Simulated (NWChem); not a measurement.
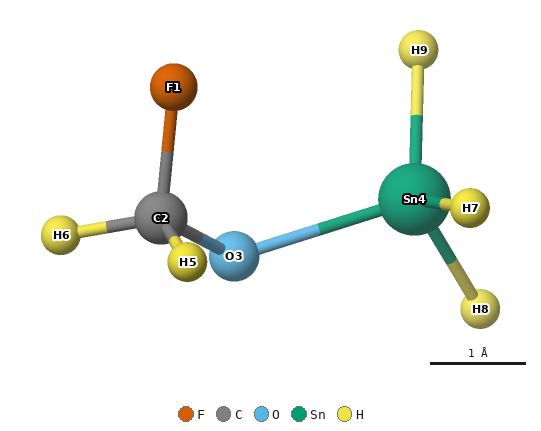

The structure (ball-and-stick view, seen at a tilt; atoms are numbered from 1 in the order of the input). Sticks mark near contacts.

# CH5FOSn: energy and gradient calculation (part 1 of 2)

- system: CH5FOSn, SMILES FC[O][SnH3]
- method: HF/3-21G, RHF (NWChem 7.3.0)

The geometry comes from this level: PBE0-D4/def2-TZVP.

**Input**
```
start input
memory stack 880 mb heap 220 mb global 1100 mb
charge 0

geometry noautosym nocenter noautoz
 F     -0.596800     1.754200     0.031500
 C     -1.291500     0.566100     0.277800
 O     -0.736000    -0.463400    -0.405000
 Sn     1.239300    -0.701500    -0.319700
 H     -1.258800     0.434000     1.369300
 H     -2.319100     0.724600    -0.066100
 H      1.690100    -0.390300     1.294800
 H      1.407800    -2.333100    -0.765300
 H      1.953500     0.363100    -1.434400
end

basis "ao basis" spherical bse
 * library 3-21G
end

scf
 thresh 1e-08
 maxiter 80
end

task scf gradient
```

Run as:
```bash
nwchem input.nw > input.out
```

**The program's output**
```
Northwest Computational Chemistry Package (NWChem) 7.3.0
             --------------------------------------------------------

           Job information
           ---------------

    nwchem branch   = 7.3.0
    use scalapack   = T
    input           = input.nw
    prefix          = input.
    data base       = ./input.db
    status          = startup
    nproc           =        1

           Memory information
           ------------------

    heap     =     28835834 doubles =      220.0 Mbytes
    stack    =    115343359 doubles =      880.0 Mbytes
    global   =    144179200 doubles =     1100.0 Mbytes (distinct from heap & stack)
    total    =    288358393 doubles =     2200.0 Mbytes
    verify   = yes
    hardfail = no

           Directory information
           ---------------------

  0 permanent = .
  0 scratch   = .

                                NWChem Input Module
                                -------------------

 Scaling coordinates for geometry "geometry" by  1.889725989
 (inverse scale =  0.529177249)

                             Geometry "geometry" -> ""
                             -------------------------

 Output coordinates in angstroms (scale by  1.889725989 to convert to a.u.)

  No.       Tag          Charge          X              Y              Z
 ---- ---------------- ---------- -------------- -------------- --------------
    1 F                    9.0000    -0.59680000     1.75420000     0.03150000
    2 C                    6.0000    -1.29150000     0.56610000     0.27780000
    3 O                    8.0000    -0.73600000    -0.46340000    -0.40500000
    4 Sn                  50.0000     1.23930000    -0.70150000    -0.31970000
    5 H                    1.0000    -1.25880000     0.43400000     1.36930000
    6 H                    1.0000    -2.31910000     0.72460000    -0.06610000
    7 H                    1.0000     1.69010000    -0.39030000     1.29480000
    8 H                    1.0000     1.40780000    -2.33310000    -0.76530000
    9 H                    1.0000     1.95350000     0.36310000    -1.43440000

      Atomic Mass
      -----------

      F                 18.998400
      C                 12.000000
      O                 15.994910
      Sn               117.901800
      H                  1.007825

 Effective nuclear repulsion energy (a.u.)     383.2560481995

            Nuclear Dipole moment (a.u.)
            ----------------------------
        X                 Y               Z
 ---------------- ---------------- ----------------
    83.9610925904   -39.3053556995   -31.8917716737

            XYZ format geometry
            -------------------
     9
 geometry
 F                    -0.59680000     1.75420000     0.03150000
 C                    -1.29150000     0.56610000     0.27780000
 O                    -0.73600000    -0.46340000    -0.40500000
 Sn                    1.23930000    -0.70150000    -0.31970000
 H                    -1.25880000     0.43400000     1.36930000
 H                    -2.31910000     0.72460000    -0.06610000
 H                     1.69010000    -0.39030000     1.29480000
 H                     1.40780000    -2.33310000    -0.76530000
 H                     1.95350000     0.36310000    -1.43440000

 ==============================================================================
                                internuclear distances
 ------------------------------------------------------------------------------
       center one      |      center two      | atomic units |  angstroms
 ------------------------------------------------------------------------------
    2 C                |   1 F                |     2.64214  |     1.39816
    3 O                |   2 C                |     2.55963  |     1.35450
    4 Sn               |   3 O                |     3.76325  |     1.99143
    5 H                |   2 C                |     2.07861  |     1.09995
    6 H                |   2 C                |     2.06953  |     1.09515
    7 H                |   4 Sn               |     3.22179  |     1.70490
    8 H                |   4 Sn               |     3.21202  |     1.69973
    9 H                |   4 Sn               |     3.21032  |     1.69883
 ------------------------------------------------------------------------------
                         number of included internuclear distances:          8
 ==============================================================================

 ==============================================================================
                                 internuclear angles
 ------------------------------------------------------------------------------
        center 1       |       center 2       |       center 3       |  degrees
 ------------------------------------------------------------------------------
    1 F                |   2 C                |   3 O                |   110.69
    1 F                |   2 C                |   5 H                |   105.19
    1 F                |   2 C                |   6 H                |   106.73
    3 O                |   2 C                |   5 H                |   113.38
    3 O                |   2 C                |   6 H                |   109.67
    5 H                |   2 C                |   6 H                |   110.91
    2 C                |   3 O                |   4 Sn               |   118.43
    3 O                |   4 Sn               |   7 H                |   106.32
    3 O                |   4 Sn               |   8 H                |   101.65
    3 O                |   4 Sn               |   9 H                |   108.30
    7 H                |   4 Sn               |   8 H                |   113.41
    7 H                |   4 Sn               |   9 H                |   113.32
    8 H                |   4 Sn               |   9 H                |   112.82
 ------------------------------------------------------------------------------
                            number of included internuclear angles:         13
 ==============================================================================

 Summary of "ao basis" -> "" (spherical)
 ------------------------------------------------------------------------------
       Tag                 Description            Shells   Functions and Types
 ---------------- ------------------------------  ------  ---------------------
 *                           3-21G                    on all atoms

                      Basis "ao basis" -> "ao basis" (spherical)
                      -----
  [basis functions not shown]

 Summary of "ao basis" -> "ao basis" (spherical)
 ------------------------------------------------------------------------------
       Tag                 Description            Shells   Functions and Types
 ---------------- ------------------------------  ------  ---------------------
 F                           3-21G                   5        9   3s2p
 C                           3-21G                   5        9   3s2p
 O                           3-21G                   5        9   3s2p
 Sn                          3-21G                  13       31   6s5p2d
 H                           3-21G                   2        2   2s

                                 NWChem SCF Module
                                 -----------------

  ao basis        = "ao basis"
  functions       =    68
  atoms           =     9
  closed shells   =    39
  open shells     =     0
  charge          =   0.00
  wavefunction    = RHF
  input vectors   = atomic
  output vectors  = ./input.movecs
  use symmetry    = F
  symmetry adapt  = F

 Summary of "ao basis" -> "ao basis" (spherical)
 ------------------------------------------------------------------------------
       Tag                 Description            Shells   Functions and Types
 ---------------- ------------------------------  ------  ---------------------
 F                           3-21G                   5        9   3s2p
 C                           3-21G                   5        9   3s2p
 O                           3-21G                   5        9   3s2p
 Sn                          3-21G                  13       31   6s5p2d
 H                           3-21G                   2        2   2s

 Forming initial guess at       0.0s

      Superposition of Atomic Density Guess
      -------------------------------------

 Sum of atomic energies:       -6209.42895932

      Non-variational initial energy
      ------------------------------

 Total energy =   -6210.572705
 1-e energy   =   -9333.145394
 2-e energy   =    2739.316641
 HOMO         =      -0.329626
 LUMO         =       0.045569

 Starting SCF solution at       0.4s

 ----------------------------------------------
         Quadratically convergent ROHF

 Convergence threshold     :          1.000E-08
 Maximum no. of iterations :           80
 Final Fock-matrix accuracy:          1.000E-10
 ----------------------------------------------

              iter       energy          gnorm     gmax       time
             ----- ------------------- --------- --------- --------
                 1    -6210.0973948171  1.12D+00  2.43D-01      0.9
                 2    -6210.1666658841  2.84D-01  6.25D-02      1.9
                 3    -6210.1735543092  1.92D-02  5.08D-03      3.1
                 4    -6210.1736000971  1.70D-04  3.68D-05      5.2
                 5    -6210.1736001010  9.73D-09  2.72D-09      9.0

       Final RHF  results
       ------------------

         Total SCF energy =  -6210.173600101012
      One-electron energy =  -9332.660878682927
      Two-electron energy =   2739.231230382376
 Nuclear repulsion energy =    383.256048199539

        Time for solution =      8.6s

             Final eigenvalues
             -----------------

              1
    1 *********
    2 -156.2459
    3 -145.3916
    4 -145.3913
    5 -145.3913
    6  -31.5548
    7  -26.9301
    8  -26.9296
    9  -26.9294
   10  -26.1351
   11  -20.4363
   12  -19.0972
   13  -19.0964
   14  -19.0962
   15  -19.0955
   16  -19.0954
   17  -11.3018
   18   -5.5679
   19   -3.9520
   20   -3.9514
   21   -3.9507
   22   -1.5764
   23   -1.4518
   24   -1.4382
   25   -1.4371
   26   -1.4338
   27   -1.4325
   28   -1.3265
   29   -0.8999
   30   -0.7242
   31   -0.6900
   32   -0.6825
   33   -0.6284
   34   -0.5644
   35   -0.5452
   36   -0.4875
   37   -0.4676
   38   -0.4470
   39   -0.4244
   40    0.1113
   41    0.1763
   42    0.1922
   43    0.2068
   44    0.2915
   45    0.3280
   46    0.3377
   47    0.3585
   48    0.3792
   49    0.3868

                       ROHF Final Molecular Orbital Analysis
                       -------------------------------------

 Vector   23  Occ=2.000000D+00  E=-1.451812D+00
              MO Center=  1.0D+00, -6.5D-01, -3.1D-01, r^2= 7.9D-01
   Bfn.  Coefficient  Atom+Function         Bfn.  Coefficient  Atom+Function
  ----- ------------  ---------------      ----- ------------  ---------------
    58      0.793960  4 Sn d  2              56     -0.499148  4 Sn d  0
    53     -0.279787  4 Sn d  2              54     -0.273199  4 Sn d -2
    24      0.223946  3 O  s                 51      0.175888  4 Sn d  0

 Vector   24  Occ=2.000000D+00  E=-1.438166D+00
              MO Center=  1.2D+00, -7.1D-01, -3.2D-01, r^2= 4.0D-01
   Bfn.  Coefficient  Atom+Function         Bfn.  Coefficient  Atom+Function
  ----- ------------  ---------------      ----- ------------  ---------------
    56      0.582489  4 Sn d  0              58      0.524437  4 Sn d  2
    54      0.501264  4 Sn d -2              55     -0.456154  4 Sn d -1
    51     -0.205130  4 Sn d  0              53     -0.184690  4 Sn d  2
    49     -0.176505  4 Sn d -2              50      0.160641  4 Sn d -1

 Vector   25  Occ=2.000000D+00  E=-1.437102D+00
              MO Center=  1.2D+00, -7.0D-01, -3.2D-01, r^2= 4.0D-01
   Bfn.  Coefficient  Atom+Function         Bfn.  Coefficient  Atom+Function
  ----- ------------  ---------------      ----- ------------  ---------------
    57      0.716461  4 Sn d  1              55     -0.565743  4 Sn d -1
    56     -0.398464  4 Sn d  0              52     -0.252289  4 Sn d  1
    54      0.249940  4 Sn d -2              50      0.199235  4 Sn d -1
    58     -0.164848  4 Sn d  2

 Vector   26  Occ=2.000000D+00  E=-1.433780D+00
              MO Center=  1.2D+00, -7.0D-01, -3.2D-01, r^2= 3.8D-01
   Bfn.  Coefficient  Atom+Function         Bfn.  Coefficient  Atom+Function
  ----- ------------  ---------------      ----- ------------  ---------------
    57      0.728981  4 Sn d  1              55      0.615144  4 Sn d -1
    56      0.346101  4 Sn d  0              52     -0.256620  4 Sn d  1
    58      0.250708  4 Sn d  2              50     -0.216567  4 Sn d -1

 Vector   27  Occ=2.000000D+00  E=-1.432526D+00
              MO Center=  1.2D+00, -7.0D-01, -3.2D-01, r^2= 3.8D-01
   Bfn.  Coefficient  Atom+Function         Bfn.  Coefficient  Atom+Function
  ----- ------------  ---------------      ----- ------------  ---------------
    54      0.831395  4 Sn d -2              56     -0.430707  4 Sn d  0
    55      0.423698  4 Sn d -1              49     -0.292673  4 Sn d -2
    57     -0.189924  4 Sn d  1              51      0.151650  4 Sn d  0
```

Cost: the NWChem run behind this (9 atoms in its input) took 14 s (wall time) on one thread of Intel Xeon Platinum 8259CL (Skylake/Cascade Lake). The host was shared with other jobs, which can slow a run.
